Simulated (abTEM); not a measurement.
# Rocking curve of the 100 reflection of Li₃BrO

Li₃BrO in the cubic space group Pm3̄m; a = 4.014 Å. A beam of 100 keV electrons is tilted in steps through the Bragg condition of 100 (1.0 on the axis, a tilt of 4.61 mrad), in a multislice simulation (abTEM) with the atoms at rest. It is also turned 37 mrad off the zone axis [001], so that at the Bragg condition 68 % or more of the intensity stays in the row of reflections through the direct beam and 100.

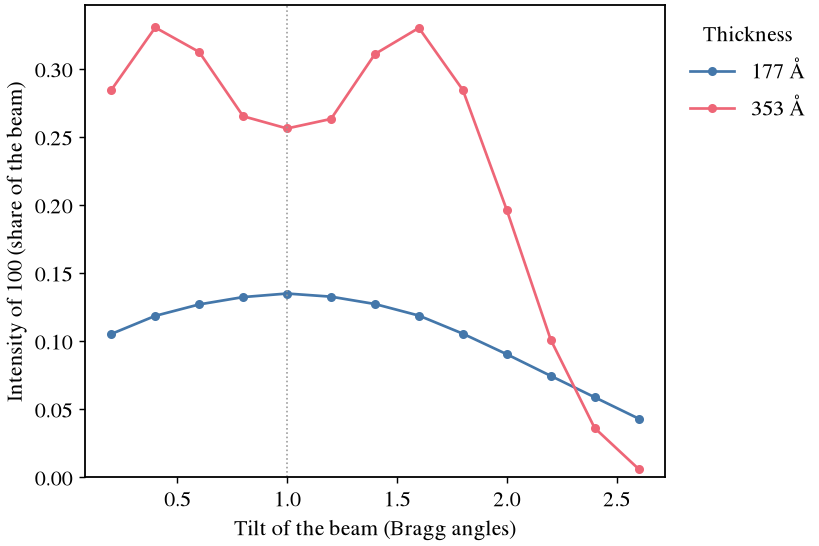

Behind 177 Å the curve is a single broad hump of 14 %. Behind 353 Å the highest value shown is 33 %, at 0.4 and 1.6 Bragg angles. Whether Li₃BrO takes this structure at room conditions isn't tested here.

Run time: 13 s on 1 thread of Arm Neoverse V1, shared host (abTEM, rocking curves, Li3BrO).
